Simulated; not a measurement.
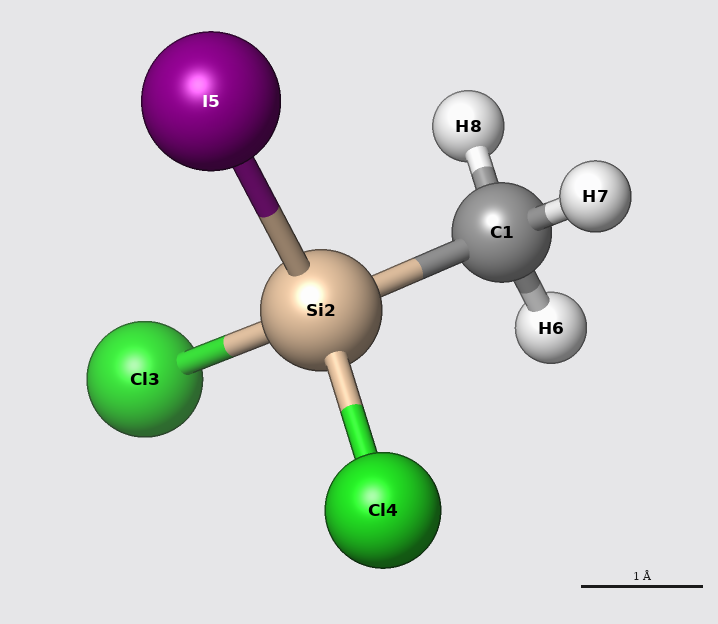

Numbered structure. The computed structure is the end point of a PBE-D4/def2-SVP optimisation. No frequency run is at hand to confirm it as a minimum.

> How are the neighbours of atom 2 arranged?

Si2 has 4 neighbours (C1 at 1.87, Cl3 at 2.07, Cl4 at 2.07, I5 at 2.46 Å); the arrangement is tetrahedral.

> Describe the coordination of atom 1.

C1 has 4 neighbours (Si2 at 1.87, H6 at 1.11, H7 at 1.11, H8 at 1.11 Å); the arrangement is tetrahedral.

Cost: a run of the calculation behind this (8 atoms in its input) took 4.9 s of wall time on 4 threads of Intel Xeon Platinum 8581C. The host was shared, and the program was a development build.
